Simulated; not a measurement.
# Capture of a hole: N_C in C

N on a C site (N_C) in C (Fd3̄m), in a supercell of 64 atoms. It takes up a hole and goes from charge 0 to +1, without light: the energy goes into the lattice (r²SCAN curves).

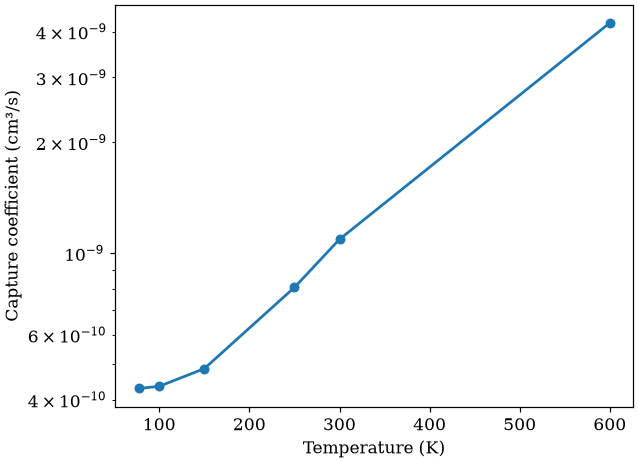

At 300 K the coefficient is 1.1 × 10⁻⁹ cm³/s. With 1 × 10¹⁷ such defects per cm³ a free hole would last about 9.2 × 10⁻⁹ s if nothing else caught it; capture with light isn't counted. From 77 to 600 K it changes by a factor of 9.8, upwards, as is usual for capture by vibrations. Only one effective coordinate of the defect is counted, no long-range polar vibration of the host. In r²SCAN each capture sets 2.43 eV free, which goes into vibrations. Such rates depend exponentially on the curves, so errors of a power of ten are common.

Unless a measurement is named, the values are calculated.

Wall times in the study that this comes from, which may hold more runs than are used here, all on 4 threads of Arm Neoverse V2, shared host:

| run | level | formula | atoms | charge | k-mesh | cutoff | runs | wall time |
| --- | --- | --- | --- | --- | --- | --- | --- | --- |
| relaxation of atoms | r2SCAN | C63N | 64 | +1 | 1×1×1 | 500 eV | 1 | 20 s |
| relaxation of atoms | r2SCAN, spin-polarised | C63N | 64 | 0 | 1×1×1 | 500 eV | 1 | 89 s |
| SCF | r2SCAN | C | 8 | 0 | 2×2×2 | 500 eV | 1 | 0.63 s |
| SCF, from a saved state | r2SCAN | C63N | 64 | +1 | 1×1×1 | 500 eV | 10 | 5 to 6.6 s each |
| SCF, from a saved state | r2SCAN, spin-polarised | C63N | 64 | 0 | 1×1×1 | 500 eV | 10 | 9.2 to 16 s each |
| SCF and fields at the nuclei, from a saved state | r2SCAN, spin-polarised | C63N | 64 | 0 | 1×1×1 | 500 eV | 1 | 14 s |
| SCF and bands | r2SCAN | C | 8 | 0 | 2×2×2 | 500 eV | 1 | 2 s |
| SCF | r2SCAN, spin-polarised | C63N | 64 | 0 | 1×1×1 | 820 eV | 1 | 30 s |
| SCF, from a saved state | r2SCAN, spin-polarised | C63N | 64 | 0 | 1×1×1 | 820 eV | 4 | 25 to 26 s each |
| SCF and bands | r2SCAN | C | 2 | 0 | 13×13×13 | 500 eV | 1 | 0.78 s |
| SCF and states at listed k-points, from a saved state | r2SCAN | C | 2 | 0 | 13×13×13 | 500 eV | 1 | 0.4 s |
| capture-carriers (post-processing) | r2SCAN | C63N | 64 | +1 | – | – | 1 | 0.38 s |

Each time is that of one step. Some steps read the files of earlier runs, which need not all be listed here.
